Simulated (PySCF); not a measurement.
**Geometry relaxation, with input and output: BH2 (charge +1)**

System: BH2, charge +1.
Method: PBE0-D3(BJ)/def2-SVP geometry optimisation, gas phase (PySCF 2.14.0).

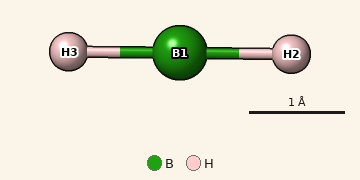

Figure 1. The structure as given in the input (ball-and-stick view, seen at a tilt; atoms are numbered from 1 in the order of the input). Bond lengths as drawn: B–H 1.18 Å.

**Key numbers**

```json
{"quantity": "outcome", "value": "converged"}
{"quantity": "total energy", "value": "−25.557163 hartree"}
{"quantity": "point group", "value": "Dinfh"}
{"quantity": "hardware", "value": "1 CPU thread, shared host"}
{"quantity": "peak memory", "value": "0.39 GiB"}
```

**The input**
```
{"job": {"xc": "PBE0", "basis": "def2-SVP", "d3": "d3bj", "grid": 1, "kind": "geom"}, "charge": 1, "multiplicity": 1}
B      1.620191    -0.152471    -0.003205
H      1.753270     1.015653    -0.002647
H      1.491381    -1.321062    -0.003617
```

The first line tells a small driver script what to run in PySCF; the rest is the geometry in Å.

Launch command:
```bash
OMP_NUM_THREADS=1 python <driver script> task.json out
```

**What the program printed**
```
step   0  E = -25.55677788  max force = 0.010398
step   1  E = -25.55714414  max force = 0.002073
step   2  E = -25.55715357  max force = 0.001062
step   3  E = -25.55715813  max force = 0.000948
step   4  E = -25.55716303  max force = 0.000096
optimisation converged
```

**Trajectory as extended XYZ (Å, eV, eV/Å), 5 frames, from step=0 to step=4**
```
3
Properties=species:S:1:pos:R:3:forces:R:3 step=0 energy=-695.43535
B     1.6202   -0.1525   -0.0032    0.0114  -0.0009   0.0004
H     1.7533    1.0156   -0.0027    0.0542   0.5347   0.0000
H     1.4914   -1.3211   -0.0036   -0.0656  -0.5337  -0.0004
3
Properties=species:S:1:pos:R:3:forces:R:3 step=1 energy=-695.44532
B     1.6251   -0.1531   -0.0030   -0.0319   0.0035  -0.0011
H     1.7535    1.0395   -0.0027    0.0042  -0.1066   0.0005
H     1.4862   -1.3446   -0.0037    0.0277   0.1031   0.0006
3
Properties=species:S:1:pos:R:3:forces:R:3 step=2 energy=-695.44557
B     1.6155   -0.1520   -0.0033    0.0546  -0.0061   0.0019
H     1.7579    1.0355   -0.0025   -0.0287  -0.0098  -0.0009
H     1.4913   -1.3415   -0.0035   -0.0259   0.0159  -0.0009
3
Properties=species:S:1:pos:R:3:forces:R:3 step=3 energy=-695.44570
B     1.6242   -0.1530   -0.0030   -0.0230   0.0026  -0.0008
H     1.7534    1.0336   -0.0027    0.0168   0.0462   0.0004
H     1.4873   -1.3387   -0.0036    0.0062  -0.0487   0.0004
3
Properties=species:S:1:pos:R:3:forces:R:3 step=4 energy=-695.44583
B     1.6218   -0.1527   -0.0031   -0.0017   0.0002  -0.0001
H     1.7548    1.0355   -0.0026    0.0003  -0.0050   0.0000
H     1.4882   -1.3409   -0.0036    0.0014   0.0048   0.0000
```

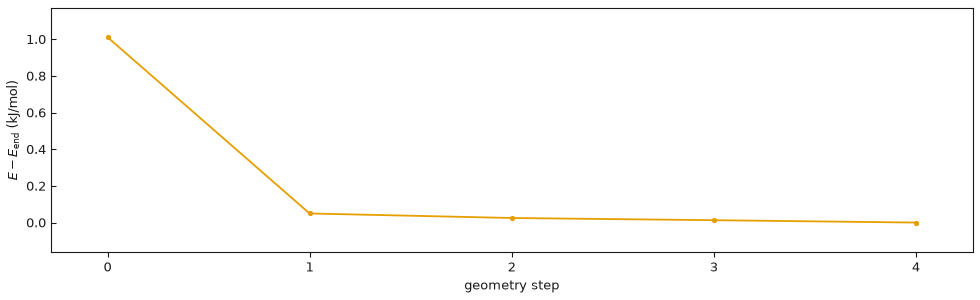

Figure 2. Progress of the relaxation, step by step (steps are counted from 0).

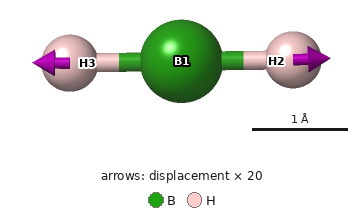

Figure 3. The starting structure with the displacements as pink arrows, magnified 20 times (ball-and-stick view, seen at a tilt). The two geometries are laid on each other by the best rigid fit. Over 4 geometry steps the energy falls by 1.01 kJ/mol. Largest force component: 0.53 eV/Å at the start, 0.005 eV/Å at the end. The largest moves after the best rigid fit, 0.020 Å, are those of H2 and H3. Largest moves by element: H 0.020 Å, B 0.001 Å. Among the contacts that change: B1–H2 1.176 → 1.196 Å. (Atoms are counted from 1 in the order of the input.)

Run time: a run of the PBE0-D3(BJ)/def2-SVP geometry optimisation behind this (3 atoms in its input) needed 0.51 s on one thread of Arm Neoverse V2. The machine was shared with other jobs, which can slow a run.
